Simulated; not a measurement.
# interstitial H in Tl: molecular dynamics

The plan is to see whether the interstitial stays in its void or moves on. The start is relaxed first. Runs: 300 steps of 0.5 fs at constant energy, with velocities drawn for 1800 K; 300 steps of 0.5 fs under a Nosé-Hoover thermostat at 1260 K. The host cell (hcp) has 12 atoms; the extra atom is the last.

All numbers below are computed with an electronic-structure code (DFT r2SCAN, plane waves, PAW, scalar-relativistic, no spin polarisation).

**1. The structure to begin with**

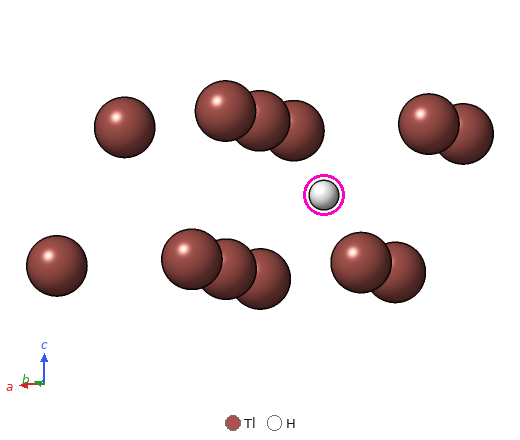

Start, viewed from a free direction; thallium brown, hydrogen white. Each atom of the cell is drawn once, at one copy chosen for all pictures, so bonds across the cell's faces may be missing. Ringed: H13.

Structure file:

```cif
data_structure
_symmetry_space_group_name_H-M 'P 1'
_symmetry_Int_Tables_number 1
_cell_length_a 6.9200
_cell_length_b 10.3800
_cell_length_c 5.5325
_cell_angle_alpha 90.000
_cell_angle_beta 90.000
_cell_angle_gamma 120.000
_cell_volume 344.16
loop_
_atom_site_label
_atom_site_type_symbol
_atom_site_fract_x
_atom_site_fract_y
_atom_site_fract_z
_atom_site_occupancy
Tl1 Tl 0.00000 0.00000 0.00000 1
Tl2 Tl 0.16667 0.22222 0.50000 1
Tl3 Tl 0.00000 0.33333 0.00000 1
Tl4 Tl 0.16667 0.55556 0.50000 1
Tl5 Tl 0.00000 0.66667 0.00000 1
Tl6 Tl 0.16667 0.88889 0.50000 1
Tl7 Tl 0.50000 0.00000 0.00000 1
Tl8 Tl 0.66667 0.22222 0.50000 1
Tl9 Tl 0.50000 0.33333 0.00000 1
Tl10 Tl 0.66667 0.55556 0.50000 1
Tl11 Tl 0.50000 0.66667 0.00000 1
Tl12 Tl 0.66667 0.88889 0.50000 1
H1 H 0.84502 0.11519 0.75536 1
```

**2. Preparing the start**

Contents of input.yaml:

```yaml
crystal:
  lattice:
    - [6.92, 0.0, 0.0]
    - [-5.19, 8.989344, 0.0]
    - [0.0, 0.0, 5.53254]
  atoms:
    - { symbol: Tl, position: [0.0, 0.0, 0.0] }
    - { symbol: Tl, position: [0.1666667, 0.2222222, 0.5] }
    - { symbol: Tl, position: [0.0, 0.3333333, 0.0] }
    - { symbol: Tl, position: [0.1666667, 0.5555556, 0.5] }
    - { symbol: Tl, position: [0.0, 0.6666667, 0.0] }
    - { symbol: Tl, position: [0.1666667, 0.8888889, 0.5] }
    - { symbol: Tl, position: [0.5, 0.0, 0.0] }
    - { symbol: Tl, position: [0.6666667, 0.2222222, 0.5] }
    - { symbol: Tl, position: [0.5, 0.3333333, 0.0] }
    - { symbol: Tl, position: [0.6666667, 0.5555556, 0.5] }
    - { symbol: Tl, position: [0.5, 0.6666667, 0.0] }
    - { symbol: Tl, position: [0.6666667, 0.8888889, 0.5] }
    - { symbol: H, position: [0.8450232, 0.11519, 0.7553575] }
basis:
  ecutwfc: 500.0
kpoints:
  mp_grid: { grid: [2, 2, 3] }
hamiltonian:
  xc: r2scan
scf:
  occupations: { method: fermi_dirac, width: 0.1 }
  lower_state_search: "off"
relax:
  f_tol: 0.08
  max_steps: 25
  adjacent_minimum: "off"
```

The run is started by

```
dft run input.yaml --threads 4 --pin off --max-ram 10240MiB --backend cpu --events-out ev --progress --plain --runs-dir out
```

What it wrote (excerpt; [...] marks lines left out):

```text
Warning: RAYON_NUM_THREADS=4 ignored (pool sized by the plan → 4); use --threads N
[...]
Pseudopotentials: kind: paw
Pseudopotential: Tl, paw, valence charge 13, recommended cutoff 500 eV (meta_gga), Tl.paw
Pseudopotential: H, paw, valence charge 1, recommended cutoff 500 eV (meta_gga), H.paw
Functional definition: r2SCAN
[...]
Crystal: 13 atoms, lattice volume = 344.159 Å³
Basis set: ecut = 500 eV, 8733 PW (Γ), exchange–correlation on 216×320×180 points (64 copies of the dense FFT grid, shifted against one another)
Bands: 95, of which v1, the nominal top of the filled ones, is band 79 counted from 1 (78 counted from 0)
Symmetry: 1 space group operations
Space group: P1 (ITA 1), of the structure as read, at distance tolerance 7.0e-5 Å
k-points: 8 of 12 (time reversal used)
[...]
SCF iter   1: F=-137517.489892 eV  HF=-137517.636476 eV  |F-HF|=1.47e-1  |Δ(HF+E_count)|=         —  Δρ=8.44e-3  dr2=2.40e-1  dr2_τ=7.71e-2  ethr=1.77e-3  ⟨swp⟩=5.9  Hψ=2858  notcnv=0  defer=3
[...]
relax step   1: F+E_penalty+E_count = -137517.61492836 eV  Δ(F+E_penalty+E_count) = +0.000e0 eV  max|allowed force component| = 1.857e-1 eV/Å  Δτ_max = 0.0000 Å  (6 SCF iters, dr2 threshold 1.00e-4 eV, accepted)
[...]
relax step   2: F+E_penalty+E_count = -137517.66548444 eV  Δ(F+E_penalty+E_count) = -5.056e-2 eV  max|allowed force component| = 8.670e-2 eV/Å  Δτ_max = 0.0929 Å  (12 SCF iters, accepted)
[...]
SCF iter  10: F=-137517.682607 eV  HF=-137517.682607 eV  |F-HF|=2.60e-8  |Δ(HF+E_count)|=   1.25e-4  Δρ=3.54e-6  dr2=7.34e-8  dr2_τ=1.85e-9  ethr=6.37e-11  ⟨swp⟩=3.4  Hψ=3474  notcnv=0
```

**3. The log goes on: start relaxed**

Output, continued:

```text
SCF iter  11: F=-137517.682607 eV  HF=-137517.682607 eV  |F-HF|=5.70e-9  |Δ(HF+E_count)|=   3.49e-8  Δρ=1.46e-6  dr2=1.25e-8  dr2_τ=2.45e-10  ethr=4.67e-11  ⟨swp⟩=1.4  Hψ=2314  notcnv=0
SCF 3 converged in 11 iterations: F = -137517.682607 eV  dr2 = 1.25e-8
relax step   3: F+E_penalty+E_count = -137517.68260706 eV  Δ(F+E_penalty+E_count) = -1.712e-2 eV  max|allowed force component| = 8.974e-2 eV/Å  Δτ_max = 0.0857 Å  (11 SCF iters, accepted)
SCF iter   1: F=-137517.628418 eV  HF=-137517.135339 eV  |F-HF|=4.93e-1  |Δ(HF+E_count)|=         —  Δρ=1.81e-3  dr2=2.77e-2  dr2_τ=6.29e-1  ethr=1.33e-4  ⟨swp⟩=4.2  Hψ=1980  notcnv=0  defer=24
preconditioner: auto → Kerker (q_TF=auto, 2.394 Å⁻¹)  [metal: Δε(μ)=0.059 eV  Ē_g=13.115 eV  σ=0.100 eV  W_gap=0.15  n_scr=82 (ndim 8)  ℏωp=25.1 eV  f_vac=0.000  D(μ)=4.66/eV (n_scr^D=26)]
SCF iter   2: F=-137517.684289 eV  HF=-137517.684685 eV  |F-HF|=3.96e-4  |Δ(HF+E_count)|=   5.49e-1  Δρ=1.06e-3  dr2=4.20e-3  dr2_τ=1.33e-4  ethr=1.76e-5  ⟨swp⟩=2.0  Hψ=1648  notcnv=0  defer=24
SCF iter   3: F=-137517.684971 eV  HF=-137517.685302 eV  |F-HF|=3.32e-4  |Δ(HF+E_count)|=   6.17e-4  Δρ=8.05e-4  dr2=2.30e-3  dr2_τ=3.17e-5  ethr=2.68e-6  ⟨swp⟩=1.1  Hψ=771  notcnv=0  defer=24
SCF iter   4: F=-137517.685504 eV  HF=-137517.685448 eV  |F-HF|=5.53e-5  |Δ(HF+E_count)|=   1.46e-4  Δρ=3.70e-4  dr2=3.21e-4  dr2_τ=1.52e-5  ethr=1.46e-6  ⟨swp⟩=3.0  Hψ=1417  notcnv=0  defer=24
SCF iter   5: F=-137517.685369 eV  HF=-137517.685617 eV  |F-HF|=2.48e-4  |Δ(HF+E_count)|=   1.68e-4  Δρ=2.46e-4  dr2=4.20e-4  dr2_τ=2.36e-6  ethr=2.04e-7  ⟨swp⟩=2.0  Hψ=1419  notcnv=0  defer=24
SCF iter   6: F=-137517.685476 eV  HF=-137517.685591 eV  |F-HF|=1.15e-4  |Δ(HF+E_count)|=   2.62e-5  Δρ=1.73e-4  dr2=2.06e-4  dr2_τ=5.50e-7  ethr=2.04e-7  ⟨swp⟩=1.0  Hψ=768  notcnv=0  defer=24
SCF iter   7: F=-137517.685535 eV  HF=-137517.685565 eV  |F-HF|=2.92e-5  |Δ(HF+E_count)|=   2.59e-5  Δρ=7.95e-5  dr2=5.10e-5  dr2_τ=2.06e-7  ethr=1.31e-7  ⟨swp⟩=2.0  Hψ=1397  notcnv=0  defer=24
SCF iter   8: F=-137517.685441 eV  HF=-137517.685452 eV  |F-HF|=1.13e-5  |Δ(HF+E_count)|=   1.12e-4  Δρ=5.35e-5  dr2=2.09e-5  dr2_τ=3.98e-8  ethr=3.25e-8  ⟨swp⟩=1.0  Hψ=736  notcnv=0  defer=24
SCF iter   9: F=-137517.685447 eV  HF=-137517.685450 eV  |F-HF|=3.02e-6  |Δ(HF+E_count)|=   2.33e-6  Δρ=2.74e-5  dr2=5.52e-6  dr2_τ=1.90e-8  ethr=1.33e-8  ⟨swp⟩=2.0  Hψ=1339  notcnv=0  defer=24
SCF iter  10: F=-137517.685449 eV  HF=-137517.685449 eV  |F-HF|=2.53e-9  |Δ(HF+E_count)|=   8.47e-7  Δρ=1.27e-6  dr2=1.27e-8  dr2_τ=6.44e-10  ethr=6.37e-11  ⟨swp⟩=3.0  Hψ=2932  notcnv=0
SCF 4 converged in 10 iterations: F = -137517.685449 eV  dr2 = 1.27e-8
relax step   4: F+E_penalty+E_count = -137517.68544906 eV  Δ(F+E_penalty+E_count) = -2.842e-3 eV  max|allowed force component| = 8.187e-2 eV/Å  Δτ_max = 0.0491 Å  (10 SCF iters, accepted)
SCF iter   1: F=-137517.647911 eV  HF=-137517.231845 eV  |F-HF|=4.16e-1  |Δ(HF+E_count)|=         —  Δρ=1.52e-3  dr2=1.41e-2  dr2_τ=5.33e-1  ethr=1.52e-4  ⟨swp⟩=5.2  Hψ=2161  notcnv=0  defer=24
preconditioner: auto → Kerker (q_TF=auto, 2.394 Å⁻¹)  [metal: Δε(μ)=0.046 eV  Ē_g=13.109 eV  σ=0.100 eV  W_gap=0.11  n_scr=82 (ndim 8)  ℏωp=25.1 eV  f_vac=0.000  D(μ)=4.59/eV (n_scr^D=26)]
SCF iter   2: F=-137517.689236 eV  HF=-137517.690067 eV  |F-HF|=8.31e-4  |Δ(HF+E_count)|=   4.58e-1  Δρ=1.04e-3  dr2=4.25e-3  dr2_τ=8.12e-5  ethr=9.01e-6  ⟨swp⟩=2.0  Hψ=1648  notcnv=0  defer=24
SCF iter   3: F=-137517.689707 eV  HF=-137517.690228 eV  |F-HF|=5.21e-4  |Δ(HF+E_count)|=   1.61e-4  Δρ=8.19e-4  dr2=2.53e-3  dr2_τ=2.49e-5  ethr=2.71e-6  ⟨swp⟩=1.0  Hψ=768  notcnv=0  defer=24
SCF iter   4: F=-137517.689989 eV  HF=-137517.690111 eV  |F-HF|=1.22e-4  |Δ(HF+E_count)|=   1.17e-4  Δρ=7.21e-4  dr2=1.53e-3  dr2_τ=3.36e-5  ethr=1.61e-6  ⟨swp⟩=1.0  Hψ=768  notcnv=0  defer=24
SCF iter   5: F=-137517.690236 eV  HF=-137517.690286 eV  |F-HF|=5.02e-5  |Δ(HF+E_count)|=   1.75e-4  Δρ=1.53e-4  dr2=1.07e-4  dr2_τ=3.44e-6  ethr=9.71e-7  ⟨swp⟩=2.2  Hψ=1396  notcnv=0  defer=24
SCF iter   6: F=-137517.690290 eV  HF=-137517.690290 eV  |F-HF|=1.23e-7  |Δ(HF+E_count)|=   4.02e-6  Δρ=3.95e-5  dr2=9.82e-6  dr2_τ=1.16e-7  ethr=6.81e-8  ⟨swp⟩=2.0  Hψ=1387  notcnv=0  defer=24
SCF iter   7: F=-137517.690170 eV  HF=-137517.690175 eV  |F-HF|=4.74e-6  |Δ(HF+E_count)|=   1.15e-4  Δρ=4.37e-5  dr2=1.10e-5  dr2_τ=3.33e-8  ethr=6.26e-9  ⟨swp⟩=2.0  Hψ=1368  notcnv=0  defer=24
SCF iter   8: F=-137517.690171 eV  HF=-137517.690174 eV  |F-HF|=3.67e-6  |Δ(HF+E_count)|=   7.51e-7  Δρ=4.25e-5  dr2=1.01e-5  dr2_τ=3.12e-8  ethr=6.26e-9  ⟨swp⟩=1.0  Hψ=736  notcnv=0  defer=24
SCF iter   9: F=-137517.690172 eV  HF=-137517.690174 eV  |F-HF|=2.69e-6  |Δ(HF+E_count)|=   2.23e-7  Δρ=3.69e-5  dr2=7.55e-6  dr2_τ=1.54e-8  ethr=6.26e-9  ⟨swp⟩=1.0  Hψ=736  notcnv=0  defer=24
SCF iter  10: F=-137517.690174 eV  HF=-137517.690174 eV  |F-HF|=1.85e-8  |Δ(HF+E_count)|=   5.19e-7  Δρ=2.86e-6  dr2=4.05e-8  dr2_τ=2.29e-9  ethr=6.37e-11  ⟨swp⟩=3.0  Hψ=2996  notcnv=0
SCF 5 converged in 10 iterations: F = -137517.690174 eV  dr2 = 4.05e-8
relax step   5: F+E_penalty+E_count = -137517.69017369 eV  Δ(F+E_penalty+E_count) = -4.725e-3 eV  max|allowed force component| = 4.599e-2 eV/Å  Δτ_max = 0.0434 Å  (10 SCF iters, accepted)
iter 1 solved again at ethr=2.58e-11 eV; its pass at ethr=3.10e-3 eV (dr2=4.05e-8 eV) is discarded
SCF iter   1: F=-137517.690174 eV  HF=-137517.690174 eV  |F-HF|=1.84e-8  |Δ(HF+E_count)|=         —  Δρ=2.86e-6  dr2=4.05e-8  dr2_τ=2.29e-9  ethr=2.58e-11  ⟨swp⟩=1.0  Hψ=2354  notcnv=0  defer=6
preconditioner: auto → Kerker (q_TF=auto, 2.394 Å⁻¹)  [metal: Δε(μ)=0.033 eV  Ē_g=13.109 eV  σ=0.100 eV  W_gap=0.08  n_scr=82 (ndim 8)  ℏωp=25.1 eV  f_vac=0.000  D(μ)=4.60/eV (n_scr^D=26)]
SCF iter   2: F=-137517.690174 eV  HF=-137517.690174 eV  |F-HF|=1.10e-8  |Δ(HF+E_count)|=   1.40e-8  Δρ=2.04e-6  dr2=2.16e-8  dr2_τ=2.43e-10  ethr=2.58e-11  ⟨swp⟩=3.0  Hψ=1690  notcnv=0
SCF 6 converged in 2 iterations: F = -137517.690174 eV  dr2 = 2.16e-8
SCF converged after 2 iterations
Free energy (F): -137517.690174 eV
Harris-Foulkes:  -137517.690174 eV  (|F-HF|=1.10e-8)
Internal energy: -137517.536940 eV  (E = F + TS)
E sigma→0 (E₀):  -137517.613557 eV
Entropy (-TS):   -0.153233 eV (-11.787 meV/atom)
Fermi energy:    10.506680 eV
--- Per-component energies (eV) ---
  E_band       = 20.433289
  E_kinetic    = 4031.120376
  E_local      = -10522.745021  (includes V_loc(G=0)·N_el)
  E_nonlocal   = 3809.435977
  E_hartree    = 3903.382192
  E_xc         = -2636.668073
  E_vxc        = -1898.399040  (∫ρ·V_xc dr)
  E_paw        = -122298.701891  (= ΣΔE_a)
  E_vpaw       = -3350.856260  (= ΣTr[D̂ρ^β])
  E_aug_tail   = -0.000155  (compensation charges beyond the density's cutoff)
  E_vtau       = 145.113863  (kinetic-family band-sum trace: ∫τ·v_τ [+ j·A + Jᵃ·Aᵃ] dr)
  E_ewald      = -13815.837477
  E_core_change = 12.477132  (= ΣΔE_core)
  E_smearing   = -0.153233  (= −TS)
  E_closure    = 0.000000  (closes the sum)
  Σ components = -137517.690174   (vs F -137517.690174, Δ=0.00e0)
--- Forces (eV/Å), atoms counted from 1 ---
  atom   1  Tl    -0.02401387     0.02141255     0.01927681
  atom   2  Tl    -0.02189171     0.01199146    -0.04158537
  atom   3  Tl     0.00102822    -0.03035925     0.04567813
  atom   4  Tl    -0.00882973    -0.01343720    -0.02928748
  atom   5  Tl     0.00994585     0.00382508     0.01161029
  atom   6  Tl    -0.02136032     0.01019087    -0.04301417
  atom   7  Tl     0.02308065    -0.00214613     0.04598075
  atom   8  Tl     0.03418312    -0.02119916    -0.03478341
  atom   9  Tl     0.01986811    -0.01314304     0.04053472
  atom  10  Tl    -0.00819484    -0.00569163    -0.00978342
  atom  11  Tl     0.01031865     0.01357837     0.02657993
  atom  12  Tl    -0.00362129     0.03009910    -0.04050225
  atom  13  H     -0.01050006    -0.00511625     0.00929136
  max |Σ_I F_I| component: 1.28e-5 eV/Å
--- Relaxed structure (5 steps of the walk, 5 accepted, 0 SCFs on fresh bases) ---
  F+E_penalty+E_count = -137517.69017369 eV   max|allowed force component| = 4.599e-2 eV/Å
  atoms:
    - { symbol: Tl, position: [-0.003627882554036076, -0.0022142930679234256, 3.2608739762651754e-5] }
    - { symbol: Tl, position: [0.16727396184633989, 0.2099517955133536, 0.4909283572948786] }
    - { symbol: Tl, position: [-0.008177669750931982, 0.3430714344262462, 0.01354360274940282] }
    - { symbol: Tl, position: [0.17759406004628842, 0.5466380207302596, 0.516596285891264] }
    - { symbol: Tl, position: [-0.01082881365324806, 0.6700786389645947, 0.010144979892122753] }
    - { symbol: Tl, position: [0.18463179660809287, 0.88256967196748, 0.5234879959540262] }
    - { symbol: Tl, position: [0.5000015599954184, 0.01198905749376, 0.00886540248511358] }
    - { symbol: Tl, position: [0.6706885879912148, 0.22440257290328666, 0.500088699980068] }
    - { symbol: Tl, position: [0.4837573763827359, 0.34064411517967985, -0.023767286048106333] }
    - { symbol: Tl, position: [0.6780008673048029, 0.552772028152966, 0.4882317984507952] }
    - { symbol: Tl, position: [0.48900446745642046, 0.6756358643233169, -0.015522075650672453] }
    - { symbol: Tl, position: [0.6744697194954746, 0.8786930426305202, 0.4862402066681145] }
    - { symbol: H, position: [0.8422353688314278, 0.11429145078246057, 0.7564869235932306] }
```

Run time: 34 s. Hardware: 4 threads of AMD EPYC 9R45 (Zen 5), shared host; peak memory 1.7 GiB.

Relaxation path:

```tsv
step	energy from step 1 (eV/cell)	largest force component (eV/Å)
1	0.0000	0.1857
2	-0.0506	0.0867
3	-0.0677	0.0897
4	-0.0705	0.0819
5	-0.0752	0.0460
```

Step 1 is the start.

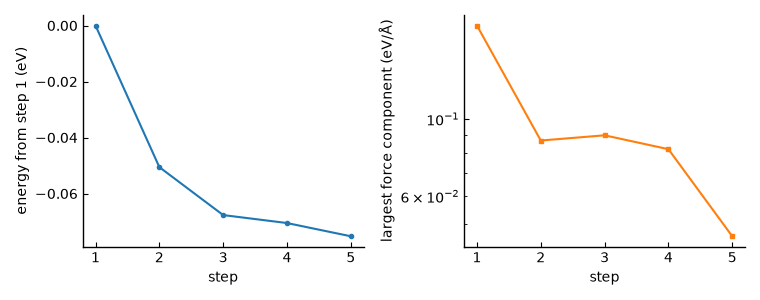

Energy and largest force along the relaxation.

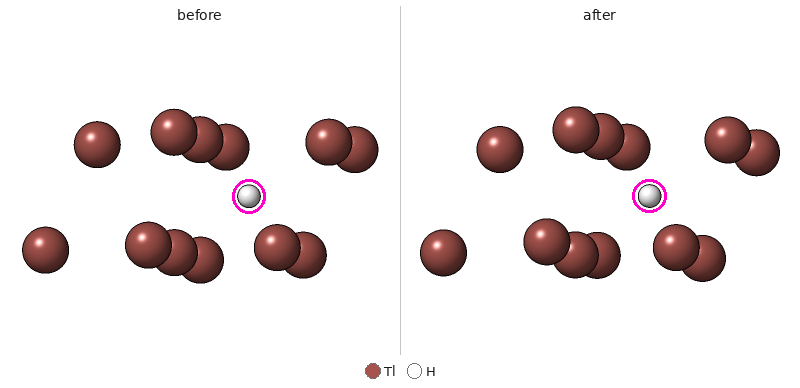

Before and after, at one scale. Each atom of the cell is drawn once, at one copy chosen for all pictures, so bonds across the cell's faces may be missing.

The largest move, 0.21 Å, is shared by several atoms, Tl6 among them.

**4. Run 1**

300 steps of 0.5 fs at constant energy, with velocities drawn for 1800 K, from the relaxed start.

Contents of input.yaml:

```yaml
crystal:
  lattice:
    - [6.92, 0.0, 0.0]
    - [-5.19, 8.989344, 0.0]
    - [0.0, 0.0, 5.53254]
  atoms:
    - { symbol: Tl, position: [-0.00362788, -0.00221429, 3.261e-05] }
    - { symbol: Tl, position: [0.16727396, 0.2099518, 0.49092836] }
    - { symbol: Tl, position: [-0.00817767, 0.34307143, 0.0135436] }
    - { symbol: Tl, position: [0.17759406, 0.54663802, 0.51659629] }
    - { symbol: Tl, position: [-0.01082881, 0.67007864, 0.01014498] }
    - { symbol: Tl, position: [0.1846318, 0.88256967, 0.523488] }
    - { symbol: Tl, position: [0.50000156, 0.01198906, 0.0088654] }
    - { symbol: Tl, position: [0.67068859, 0.22440257, 0.5000887] }
    - { symbol: Tl, position: [0.48375738, 0.34064412, -0.02376729] }
    - { symbol: Tl, position: [0.67800087, 0.55277203, 0.4882318] }
    - { symbol: Tl, position: [0.48900447, 0.67563586, -0.01552208] }
    - { symbol: Tl, position: [0.67446972, 0.87869304, 0.48624021] }
    - { symbol: H, position: [0.84223537, 0.11429145, 0.75648692] }
basis:
  ecutwfc: 500.0
kpoints:
  mp_grid: { grid: [2, 2, 3] }
hamiltonian:
  xc: r2scan
scf:
  occupations: { method: fermi_dirac, width: 0.1 }
  lower_state_search: "off"
md:
  timestep: 0.5
  n_steps: 300
  ensemble: nve
  temperature: 1800.0
  initial_velocities: maxwell_boltzmann
  seed: 984173
```

The run is started by

```
dft run input.yaml --threads 4 --pin off --max-ram 10240MiB --backend cpu --events-out ev --progress --plain --runs-dir out
```

What it wrote (excerpt; [...] marks lines left out):

```text
Warning: md: disabling space-group detection — thermal motion breaks the input geometry's symmetry, so no spatial operation reduces the k-mesh or symmetrises the density; time reversal is kept, so that k and −k are solved as one point where they differ and the mesh holds both, and exact [...]
Warning: RAYON_NUM_THREADS=4 ignored (pool sized by the plan → 4); use --threads N
[...]
[... 3 set-up lines as earlier in the session ...]
[...]
md step    18: t =     9.00 fs  T =  1601.7 K  F+E_penalty+E_count = -137517.38233630 eV  E_kin = 2.484372 eV  conserved = -137514.89796428 eV  (3 SCF iters)
[...]
md step    27: t =    13.50 fs  T =  1682.5 K  F+E_penalty+E_count = -137517.50832168 eV  E_kin = 2.609701 eV  conserved = -137514.89862054 eV  (3 SCF iters)
[...]
md step    35: t =    17.50 fs  T =  1764.9 K  F+E_penalty+E_count = -137517.63607246 eV  E_kin = 2.737580 eV  conserved = -137514.89849204 eV  (4 SCF iters)
md step    36: t =    18.00 fs  T =  1759.6 K  F+E_penalty+E_count = -137517.62786181 eV  E_kin = 2.729427 eV  conserved = -137514.89843431 eV  (3 SCF iters)
```

**5. The output, continued: dynamics from the start**

The log, continued (excerpt; [...] marks lines left out):

```text
md step    37: t =    18.50 fs  T =  1752.3 K  F+E_penalty+E_count = -137517.61636639 eV  E_kin = 2.717985 eV  conserved = -137514.89838136 eV  (4 SCF iters)
[...]
md step    56: t =    28.00 fs  T =  1581.9 K  F+E_penalty+E_count = -137517.35187372 eV  E_kin = 2.453656 eV  conserved = -137514.89821725 eV  (3 SCF iters)
[...]
  atom   4  Tl    -0.61624030     0.14324880     0.26996885
  atom   5  Tl     0.06338446    -0.94464022    -0.30198329
  atom   6  Tl     0.06725109     0.03305353     0.80176280
  atom   7  Tl     0.67896348     0.77876854    -0.15384183
  atom   8  Tl     0.75599267    -0.55039060     0.14447350
[...]
--- MD trajectory: 300 steps, t = 0.0 → 150.0 fs ---
  final state: T = 941.3 K   F+E_penalty+E_count = -137516.35829539 eV   E_kin = 1.460134 eV
  conserved energy: peak-to-peak 1.211e-3 eV (9.314e-5 eV/atom) over 150.0 fs
```

Run time: 14 min. Hardware: 4 threads of AMD EPYC 9R45 (Zen 5), shared host; peak memory 2 GiB.

(Continued in part 2 of 3.)
